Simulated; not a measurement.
**Optical response of Pb2SO (model structure)**

Wanted: where Pb2SO (model structure) starts to absorb, how strongly, and its refractive index. The structure is a model built here, which may or may not match a known phase. It was built so: 1 of the 2 S atoms of the cell replaced by O in the Cmcm structure of PbS.

Calculated with an electronic-structure code; DFT, PBE, plane-wave PAW, default files, scalar-relativistic, independent-particle optical response without local fields.

### 1. The starting structure

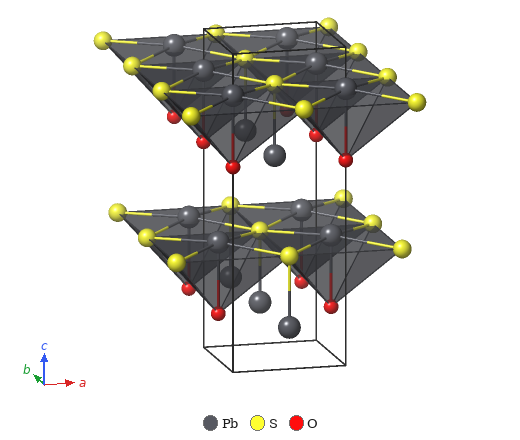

The cell as given, slightly off an axis (lead dark grey, sulfur yellow, oxygen red). 1×2×1 cells are drawn. This picture shows the conventional cell, with its axes. Some periodic images of atoms are drawn too.

### 2. Relaxation

Spectra hang on bond lengths, so the cell is first brought to its minimum.

This step: DFT, PBE, plane-wave PAW, default files, scalar-relativistic, relaxation.

input.yaml reads:

```yaml
crystal:
  lattice:
    - [1.93452174, -5.57238348, 0.0]
    - [1.93452174, 5.57238348, 0.0]
    - [0.0, 0.0, 3.98010946]
  atoms:
    - { symbol: Pb, position: [0.13056335, 0.86943665, 0.25] }
    - { symbol: Pb, position: [0.86943665, 0.13056335, 0.75] }
    - { symbol: S, position: [0.64520291, 0.35479709, 0.75] }
    - { symbol: O, position: [0.35479709, 0.64520291, 0.25] }
kpoints:
  mp_grid: { grid: [6, 6, 6] }
scf:
  occupations: { method: fermi_dirac, width: 0.05 }
hamiltonian:
  xc: pbe
  pseudopotentials: { kind: paw }
output:
  forces: true
  stress: true
relax:
  f_tol: 0.02
  max_steps: 50
  cell: {}
```

Run with:

```console
$ dft run input.yaml --threads 2 --pin off --max-ram 5120MiB --backend cpu --events-out ev --progress --plain --runs-dir out
```

Numbers of over 12 decimals in the logs are rounded to 6 here.

What it wrote:

```text
Engine: dft, x86_64-unknown-linux-gnu
Pseudopotentials: kind: paw
Pseudopotential: Pb, paw, valence charge 14, recommended cutoff 420 eV (normal), Pb.paw
Pseudopotential: S, paw, valence charge 6, recommended cutoff 420 eV (normal), S.paw
Pseudopotential: O, paw, valence charge 6, recommended cutoff 420 eV (normal), O.paw
Functional definition: PBE
  parameter kappa = 0.804
  parameter beta = 0.066725
  exchange = pbe_x(kappa = kappa, mu = beta*pi^2/3)
  correlation = pbe_c(beta = beta)
Crystal: 4 atoms, lattice volume = 85.810 Å³
Basis set: ecut = 420 eV, 1685 PW (Γ), exchange–correlation on 80×80×54 points (8 copies of the dense FFT grid, shifted against one another)
Bands: 24, of which v1, the nominal top of the filled ones, is band 20 counted from 1 (19 counted from 0)
Symmetry: 4 space group operations
Space group: Amm2 (ITA 38), of the structure as read, at distance tolerance 4.4e-5 Å
k-points: 52 of 216 (time reversal used)
Non-local potential: Pb, projectors of the file, l = 0: 2, l = 1: 2, l = 2: 2, l = 3: 2
Non-local potential: S, projectors of the file, l = 0: 2, l = 1: 2, l = 2: 2
Non-local potential: O, projectors of the file, l = 0: 2, l = 1: 2, l = 2: 1
PAW form: soft (Blöchl's): semilocal exchange-correlation on the pseudo side does not see the compensation charge
PAW one-centre angular grid: Pb, 590 points (default); XC on 64 Gauss nodes
PAW one-centre angular grid: S, 110 points (default); XC on 64 Gauss nodes
PAW one-centre angular grid: O, 110 points (default); XC on 64 Gauss nodes
Initial density: superposition of atomic densities (neutral atoms: chi_scale 0, normalization atom), corrected by the library's trained network
Initial wavefunctions: pseudopotential atomic-orbital guess
Functional: x = pbe(κ = 0.804, μ = 0.219515), c = pbe(β = 0.066725)
SCF iter   1: F=—  HF=-25281.899455 eV  |F-HF|=—  |Δ(HF+E_count)|=         —  Δρ=2.12e-3  dr2=5.30e-3  ethr=1.77e-3  ⟨swp⟩=7.3  Hψ=6374  notcnv=0
preconditioner: auto → Resta (q_TF=auto, 2.402 Å⁻¹)  ε∞=4.1  [insulator: Δε(μ)=0.591 eV  Ē_g=14.496 eV  σ=0.050 eV  W_gap=0.99  n_scr=26 (ndim 8)  ℏωp=25.4 eV  f_vac=0.000  D(μ)=0.00/eV (n_scr^D=0)  ε∞_Penn≈4.1]
SCF iter   2: F=—  HF=-25281.896903 eV  |F-HF|=—  |Δ(HF+E_count)|=   2.55e-3  Δρ=1.05e-3  dr2=1.57e-3  ethr=1.33e-5  ⟨swp⟩=2.3  Hψ=2634  notcnv=0
SCF iter   3: F=—  HF=-25281.896804 eV  |F-HF|=—  |Δ(HF+E_count)|=   9.95e-5  Δρ=3.02e-4  dr2=1.01e-4  ethr=3.92e-6  ⟨swp⟩=2.0  Hψ=1662  notcnv=0
SCF iter   4: F=—  HF=-25281.896789 eV  |F-HF|=—  |Δ(HF+E_count)|=   1.41e-5  Δρ=1.26e-4  dr2=1.93e-5  ethr=2.52e-7  ⟨swp⟩=2.8  Hψ=2362  notcnv=0
SCF iter   5: F=—  HF=-25281.896764 eV  |F-HF|=—  |Δ(HF+E_count)|=   2.53e-5  Δρ=2.44e-5  dr2=4.96e-7  ethr=4.82e-8  ⟨swp⟩=2.0  Hψ=2221  notcnv=0
SCF iter   6: F=-25281.896764 eV  HF=-25281.896764 eV  |F-HF|=1.07e-8  |Δ(HF+E_count)|=   2.23e-7  Δρ=7.85e-6  dr2=5.19e-8  ethr=2.50e-10  ⟨swp⟩=5.0  Hψ=4902  notcnv=0
SCF 1 converged in 6 iterations: F = -25281.896764 eV  dr2 = 5.19e-8
  greatest PAW one-centre occupation: 0.982 electrons in one spin orbital (limit 2), on the Pb atom at site 1 (counted from 0), in its partial waves of l = 2
relax step   1: F+E_penalty+E_count = -25281.89676443 eV  Δ(F+E_penalty+E_count) = +0.000e0 eV  max|allowed force component| = 1.441e0 eV/Å  Δτ_max = 0.0000 Å  P = +4.791 GPa  Ω = 85.810 Å³  (6 SCF iters, dr2 threshold 1.00e-7 eV, accepted)
Crystal: 4 atoms, lattice volume = 91.807 Å³
Basis set: ecut = 420 eV, 1793 PW (Γ), exchange–correlation on 80×80×54 points (8 copies of the dense FFT grid, shifted against one another)
Initial density: handed on by an earlier stage of this run
Initial wavefunctions: those handed on with the density
iter 1 solved again at ethr=2.43e-4 eV; its pass at ethr=3.10e-3 eV (dr2=9.70e-2 eV) is discarded
SCF iter   1: F=—  HF=-25282.218238 eV  |F-HF|=—  |Δ(HF+E_count)|=         —  Δρ=1.22e-2  dr2=9.65e-2  ethr=2.43e-4  ⟨swp⟩=1.4  Hψ=8226  notcnv=0
preconditioner: auto → Resta (q_TF=auto, 2.376 Å⁻¹)  ε∞=4.0  [insulator: Δε(μ)=0.567 eV  Ē_g=14.268 eV  σ=0.050 eV  W_gap=0.99  n_scr=26 (ndim 8)  ℏωp=24.5 eV  f_vac=0.004  D(μ)=0.00/eV (n_scr^D=0)  ε∞_Penn≈4.0]
SCF iter   2: F=—  HF=-25282.199284 eV  |F-HF|=—  |Δ(HF+E_count)|=   1.90e-2  Δρ=5.55e-3  dr2=2.67e-2  ethr=2.41e-4  ⟨swp⟩=2.2  Hψ=1530  notcnv=0
SCF iter   3: F=—  HF=-25282.194647 eV  |F-HF|=—  |Δ(HF+E_count)|=   4.64e-3  Δρ=8.50e-4  dr2=9.14e-4  ethr=6.67e-5  ⟨swp⟩=2.4  Hψ=2029  notcnv=0
SCF iter   4: F=—  HF=-25282.194868 eV  |F-HF|=—  |Δ(HF+E_count)|=   2.22e-4  Δρ=1.76e-4  dr2=3.48e-5  ethr=2.29e-6  ⟨swp⟩=2.4  Hψ=2083  notcnv=0
SCF iter   5: F=—  HF=-25282.194861 eV  |F-HF|=—  |Δ(HF+E_count)|=   6.70e-6  Δρ=4.44e-5  dr2=2.32e-6  ethr=8.70e-8  ⟨swp⟩=2.6  Hψ=2213  notcnv=0
SCF iter   6: F=-25282.194864 eV  HF=-25282.194864 eV  |F-HF|=5.04e-8  |Δ(HF+E_count)|=   2.45e-6  Δρ=1.03e-5  dr2=1.27e-7  ethr=1.00e-9  ⟨swp⟩=5.0  Hψ=4996  notcnv=0
SCF 2 converged in 6 iterations: F = -25282.194864 eV  dr2 = 1.27e-7
relax step   2: F+E_penalty+E_count = -25282.19486398 eV  Δ(F+E_penalty+E_count) = -2.981e-1 eV  max|allowed force component| = 6.315e-1 eV/Å  Δτ_max = 0.1947 Å  P = -0.198 GPa  Ω = 91.807 Å³  energy of the carried Pulay correction = -5.738e-3 eV  (6 SCF iters, dr2 threshold 4.00e-7 eV, accepted)
Crystal: 4 atoms, lattice volume = 95.757 Å³
Basis set: ecut = 420 eV, 1901 PW (Γ), exchange–correlation on 80×80×54 points (8 copies of the dense FFT grid, shifted against one another)
iter 1 solved again at ethr=1.74e-4 eV; its pass at ethr=3.10e-3 eV (dr2=6.98e-2 eV) is discarded
SCF iter   1: F=—  HF=-25282.203744 eV  |F-HF|=—  |Δ(HF+E_count)|=         —  Δρ=8.60e-3  dr2=7.07e-2  ethr=1.74e-4  ⟨swp⟩=1.4  Hψ=8262  notcnv=0
preconditioner: auto → Resta (q_TF=auto, 2.359 Å⁻¹)  ε∞=3.8  [insulator: Δε(μ)=0.159 eV  Ē_g=14.302 eV  σ=0.050 eV  W_gap=0.56  n_scr=26 (ndim 8)  ℏωp=24.0 eV  f_vac=0.018  D(μ)=0.12/eV (n_scr^D=0)  ε∞_Penn≈3.8]
SCF iter   2: F=—  HF=-25282.189843 eV  |F-HF|=—  |Δ(HF+E_count)|=   1.39e-2  Δρ=4.54e-3  dr2=2.21e-2  ethr=1.74e-4  ⟨swp⟩=2.4  Hψ=1950  notcnv=0
SCF iter   3: F=—  HF=-25282.189477 eV  |F-HF|=—  |Δ(HF+E_count)|=   3.66e-4  Δρ=5.18e-3  dr2=2.51e-2  ethr=5.54e-5  ⟨swp⟩=2.1  Hψ=1977  notcnv=0
SCF iter   4: F=—  HF=-25282.185578 eV  |F-HF|=—  |Δ(HF+E_count)|=   3.90e-3  Δρ=6.31e-4  dr2=4.56e-4  ethr=5.54e-5  ⟨swp⟩=2.0  Hψ=1921  notcnv=0
SCF iter   5: F=—  HF=-25282.185665 eV  |F-HF|=—  |Δ(HF+E_count)|=   8.68e-5  Δρ=1.75e-4  dr2=4.12e-5  ethr=1.14e-6  ⟨swp⟩=2.2  Hψ=1994  notcnv=0
SCF iter   6: F=—  HF=-25282.185692 eV  |F-HF|=—  |Δ(HF+E_count)|=   2.69e-5  Δρ=6.77e-5  dr2=6.43e-6  ethr=1.03e-7  ⟨swp⟩=2.0  Hψ=1606  notcnv=0
SCF iter   7: F=-25282.185699 eV  HF=-25282.185698 eV  |F-HF|=2.50e-7  |Δ(HF+E_count)|=   6.80e-6  Δρ=1.38e-5  dr2=2.73e-7  ethr=1.00e-9  ⟨swp⟩=3.9  Hψ=5437  notcnv=0
SCF 3 converged in 7 iterations: F = -25282.185699 eV  dr2 = 2.73e-7
relax step   3: F+E_penalty+E_count = -25282.18569860 eV  Δ(F+E_penalty+E_count) = +9.165e-3 eV  max|allowed force component| = 9.231e-1 eV/Å  Δτ_max = 0.1903 Å  P = +0.226 GPa  Ω = 95.757 Å³  energy of the carried Pulay correction = -9.312e-3 eV  (7 SCF iters, dr2 threshold 4.00e-7 eV, rejected (line search))
[... from here on, the SCF cycles and remarks between the steps are left out ...]
relax step   4: F+E_penalty+E_count = -25282.23693724 eV  Δ(F+E_penalty+E_count) = -4.207e-2 eV  max|allowed force component| = 4.756e-2 eV/Å  Δτ_max = 0.0952 Å  P = +0.278 GPa  Ω = 93.705 Å³  energy of the carried Pulay correction = -7.475e-3 eV  (9 SCF iters, accepted)
relax step   5: F+E_penalty+E_count = -25282.23714478 eV  Δ(F+E_penalty+E_count) = -2.075e-4 eV  max|allowed force component| = 3.633e-2 eV/Å  Δτ_max = 0.0123 Å  P = -0.133 GPa  Ω = 94.670 Å³  energy of the carried Pulay correction = -8.345e-3 eV  (6 SCF iters, dr2 threshold 4.00e-7 eV, accepted)
relax step   6: F+E_penalty+E_count = -25282.23735155 eV  Δ(F+E_penalty+E_count) = -2.068e-4 eV  max|allowed force component| = 1.215e-2 eV/Å  Δτ_max = 0.0033 Å  P = -0.028 GPa  Ω = 94.633 Å³  energy of the carried Pulay correction = -8.311e-3 eV  (5 SCF iters, dr2 threshold 8.25e-8 eV, accepted)
relax step   7: F+E_penalty+E_count = -25282.25110621 eV  Δ(F+E_penalty+E_count) = -1.375e-2 eV  max|allowed force component| = 1.233e-2 eV/Å  Δτ_max = 0.0000 Å  P = +0.179 GPa  Ω = 94.633 Å³  stress off target by 2.17e-1 GPa  SCF on the basis re-selected at this cell (its energy is not comparable with the rows above)  (7 SCF iters)
relax step   8: F+E_penalty+E_count = -25282.25118796 eV  Δ(F+E_penalty+E_count) = -8.175e-5 eV  max|allowed force component| = 1.240e-2 eV/Å  Δτ_max = 0.0151 Å  P = +0.012 GPa  Ω = 95.439 Å³  energy of the carried Pulay correction = -7.465e-4 eV  (6 SCF iters, dr2 threshold 1.18e-7 eV, accepted)
relax step   9: F+E_penalty+E_count = -25282.25102937 eV  Δ(F+E_penalty+E_count) = +1.586e-4 eV  max|allowed force component| = 6.656e-3 eV/Å  Δτ_max = 0.0061 Å  P = +0.012 GPa  Ω = 95.707 Å³  energy of the carried Pulay correction = -1.001e-3 eV  (6 SCF iters, dr2 threshold 6.91e-9 eV, accepted)
relax step  10: F+E_penalty+E_count = -25282.25212465 eV  Δ(F+E_penalty+E_count) = -1.095e-3 eV  max|allowed force component| = 6.654e-3 eV/Å  Δτ_max = 0.0000 Å  P = +0.018 GPa  Ω = 95.707 Å³  stress off target by 6.58e-2 GPa  SCF on the basis re-selected at this cell (its energy is not comparable with the rows above)  (6 SCF iters)
relax step  11: F+E_penalty+E_count = -25282.25204453 eV  Δ(F+E_penalty+E_count) = +8.012e-5 eV  max|allowed force component| = 2.899e-3 eV/Å  Δτ_max = 0.0018 Å  P = +0.002 GPa  Ω = 95.820 Å³  energy of the carried Pulay correction = -1.001e-4 eV  (5 SCF iters, dr2 threshold 1.08e-8 eV, accepted)
iter 1 solved again at ethr=1.16e-7 eV; its pass at ethr=3.10e-3 eV (dr2=4.65e-5 eV) is discarded
SCF iter   1: F=—  HF=-25282.252192 eV  |F-HF|=—  |Δ(HF+E_count)|=         —  Δρ=7.33e-6  dr2=1.29e-8  ethr=1.16e-7  ⟨swp⟩=3.8  Hψ=9912  notcnv=0
eigensolver tolerance schedule: the retry pair's looser diagonalisation over-reported the residual by 3594.43 of it (diagonalisation noise at 0.16 of the residual, at the tolerance the schedule requests for it); recorded, not acted on — ethr = c·dr2/N_el stays at c = 1.0e-1
preconditioner: auto → Resta (q_TF=auto, 2.359 Å⁻¹)  ε∞=3.8  [insulator: Δε(μ)=0.397 eV  Ē_g=14.241 eV  σ=0.050 eV  W_gap=0.95  n_scr=26 (ndim 8)  ℏωp=24.0 eV  f_vac=0.018  D(μ)=0.01/eV (n_scr^D=0)  ε∞_Penn≈3.8]
SCF iter   2: F=—  HF=-25282.252166 eV  |F-HF|=—  |Δ(HF+E_count)|=   2.53e-5  Δρ=3.79e-6  dr2=7.33e-9  ethr=3.24e-11  ⟨swp⟩=3.0  Hψ=2640  notcnv=0
SCF iter   3: F=—  HF=-25282.252166 eV  |F-HF|=—  |Δ(HF+E_count)|=   4.79e-9  Δρ=2.43e-6  dr2=3.60e-9  ethr=1.83e-11  ⟨swp⟩=2.0  Hψ=1521  notcnv=0
SCF iter   4: F=—  HF=-25282.252166 eV  |F-HF|=—  |Δ(HF+E_count)|=   1.28e-9  Δρ=4.79e-7  dr2=2.73e-10  ethr=8.99e-12  ⟨swp⟩=2.0  Hψ=2246  notcnv=0
SCF iter   5: F=—  HF=-25282.252166 eV  |F-HF|=—  |Δ(HF+E_count)|=  1.53e-10  Δρ=1.82e-7  dr2=5.63e-11  ethr=1.00e-12  ⟨swp⟩=2.0  Hψ=1539  notcnv=0
SCF iter   6: F=-25282.252166 eV  HF=-25282.252166 eV  |F-HF|=3.64e-12  |Δ(HF+E_count)|=  2.91e-11  Δρ=6.45e-8  dr2=4.04e-12  ethr=1.00e-12  ⟨swp⟩=4.7  Hψ=4102  notcnv=0
SCF 12 converged in 6 iterations: F = -25282.252166 eV  dr2 = 4.04e-12
relax step  12: F+E_penalty+E_count = -25282.25216643 eV  Δ(F+E_penalty+E_count) = -1.219e-4 eV  max|allowed force component| = 2.890e-3 eV/Å  Δτ_max = 0.0000 Å  P = +0.002 GPa  Ω = 95.820 Å³  stress off target by 2.12e-2 GPa  SCF on the basis re-selected at this cell (its energy is not comparable with the rows above)  (6 SCF iters)
basis re-selected at this cell: Δ(F+E_penalty+E_count) = -1.219e-4 eV, ΔP = +0.000 GPa vs the last step (what re-selecting the basis moved, of the pressure what is left beyond the Pulay correction that the steps carried, after the strain that the cell walked since its last selection, with what the two solves' SCF thresholds leave and, on support functions, any second-order correction that the steps lacked; it is no m [...]
SCF converged after 6 iterations
Free energy (F): -25282.252166 eV
Harris-Foulkes:  -25282.252166 eV  (|F-HF|=3.64e-12)
Internal energy: -25282.251975 eV  (E = F + TS)
E sigma→0 (E₀):  -25282.252071 eV
Entropy (-TS):   -0.000191 eV (-0.048 meV/atom)
Fermi energy:    8.265357 eV
--- Per-component energies (eV) ---
  E_band       = -131.375636
  E_kinetic    = 853.365463
  E_local      = -2792.141810  (includes V_loc(G=0)·N_el)
  E_nonlocal   = 777.158781
  E_hartree    = 1090.227536
  E_xc         = -612.188617
  E_vxc        = -445.755119  (∫ρ·V_xc dr)
  E_paw        = -21566.130984  (= ΣΔE_a)
  E_vpaw       = -704.460403  (= ΣTr[D̂ρ^β])
  E_aug_tail   = 0.002412  (compensation charges beyond the density's cutoff)
  E_ewald      = -3032.544755
  E_smearing   = -0.000191  (= −TS)
  E_closure    = -0.000000  (closes the sum)
  Σ components = -25282.252166   (vs F -25282.252166, Δ=0.00e0)
--- Forces (eV/Å), atoms counted from 1 ---
  atom   1  Pb     0.00000000     0.00034158    -0.00000000
  atom   2  Pb     0.00000000    -0.00149804     0.00000000
  atom   3  S      0.00000000     0.00288990    -0.00000000
  atom   4  O      0.00000000    -0.00173415     0.00000000
  max |Σ_I F_I| component: 7.10e-7 eV/Å
--- Stress (GPa, compression-positive) ---
       -0.007702       0.000000       0.000000
        0.000000       0.021197       0.000000
        0.000000       0.000000      -0.006243
  P = ⅓ Tr σ = 0.0024 GPa (0.024 kbar)
--- Relaxed structure (9 steps of the walk, 8 accepted, 3 SCFs on fresh bases) ---
  F+E_penalty+E_count = -25282.25216643 eV   max|allowed force component| = 2.890e-3 eV/Å   (the final SCF, on the basis selected at the relaxed cell)
  cell:  # Å, volume = 95.8200 Å³
    - [2.000138, -5.895662, 0.0]
    - [2.000138, 5.895662, 0.0]
    - [0.0, 0.0, 4.062877]
  atoms:
    - { symbol: Pb, position: [0.145869, 0.854131, 0.250000] }
    - { symbol: Pb, position: [0.871951, 0.128049, 0.75] }
    - { symbol: S, position: [0.645854, 0.354146, 0.75] }
    - { symbol: O, position: [0.336326, 0.663674, 0.250000] }
```

The job ended after 27 s (2 threads of AMD EPYC 9R45, shared host; peak memory 0.49 GiB; 52 s of CPU time).

The steps of the relaxation:

```tsv
step	energy less that of the first step (eV)	largest force component (eV/Å)	pressure (GPa)	volume (Å³)
1	0.0000	1.4411	4.79	85.81
2	-0.2981	0.6315	-0.20	91.81
3	-0.2889	0.9231	0.23	95.76
4	-0.3402	0.0476	0.28	93.71
5	-0.3404	0.0363	-0.13	94.67
6	-0.3406	0.0121	-0.03	94.63
7*	-0.3543	0.0123	0.18	94.63
8	-0.3544	0.0124	0.01	95.44
9	-0.3543	0.0067	0.01	95.71
10*	-0.3554	0.0067	0.02	95.71
11	-0.3553	0.0029	0.00	95.82
12*	-0.3554	0.0029	0.00	95.82
```

Relaxation steps marked * repeat the geometry before them on a plane-wave basis chosen anew for their cell, so energy and pressure can jump there. Relaxation step 3 was tried and not accepted.

The run keeps the 4 symmetry operations that it works with, so distortions that break them were not tested.

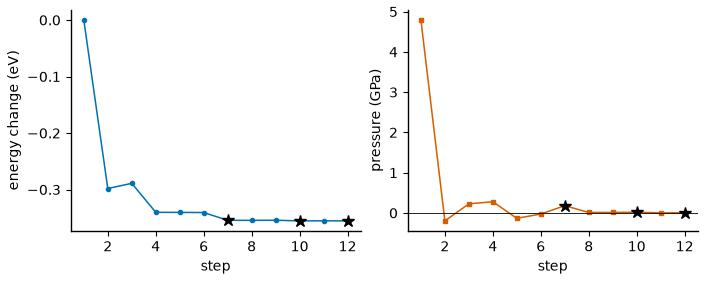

Energy and pressure along the relaxation. Stars mark steps on a basis chosen anew.

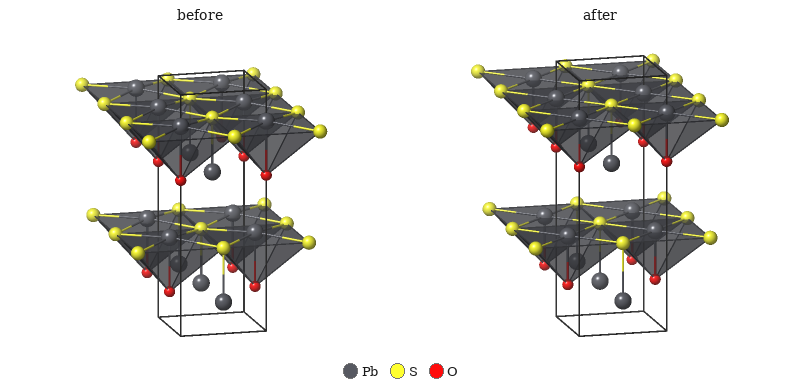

The structure before and after the relaxation, drawn at the same scale.

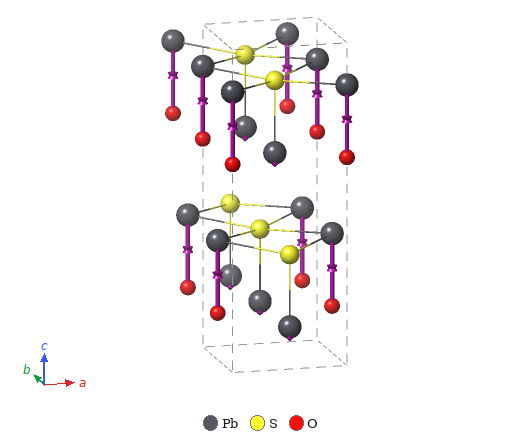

Displacements in the relaxation, exaggerated, measured against the changing cell; the longest in the cell stands for 0.22 Å. 1×2×1 conventional cells are drawn. Some periodic images of atoms are drawn too.

```tsv
conventional cell, symmetrised	before	after	change
a (Å)	3.980	4.063	+2.1 %
b (Å)	3.869	4.000	+3.4 %
c (Å)	11.145	11.791	+5.8 %
volume (Å³/atom)	21.45	23.96	+11.7 %
```

The atoms that moved most (Å, as changes of fractional coordinates times the final cell):

```tsv
atom	dx	dy	dz	length
O4	0.000	0.218	0.000	0.218
Pb1	0.000	-0.180	0.000	0.180
Pb2	0.000	-0.030	0.000	0.030
S3	0.000	-0.008	0.000	0.008
```

Final coordinates:

```xyz
4
Lattice="2.0001 -5.8957 0.0000 2.0001 5.8957 0.0000 0.0000 0.0000 4.0629" Properties=species:S:1:pos:R:3 pbc="T T T"
Pb    2.0001    4.1757    1.0157
Pb    2.0001   -4.3858    3.0472
S     2.0001   -1.7198    3.0472
O     2.0001    1.9299    1.0157
```

The relaxation ends with a largest force component of 0.0029 eV/Å and a pressure of 0.00 GPa.

[end of part 1 of 2]

[Logs are printed without paths, hosts, clocks, repeated set-up lines and the standing remarks that a program may print on its own settings, such as how far it seeks lower states.]

[Hosts, paths, dates, database ids (printed as entryN), source tags and the programs' standing remarks are cut or masked in the printed files.]
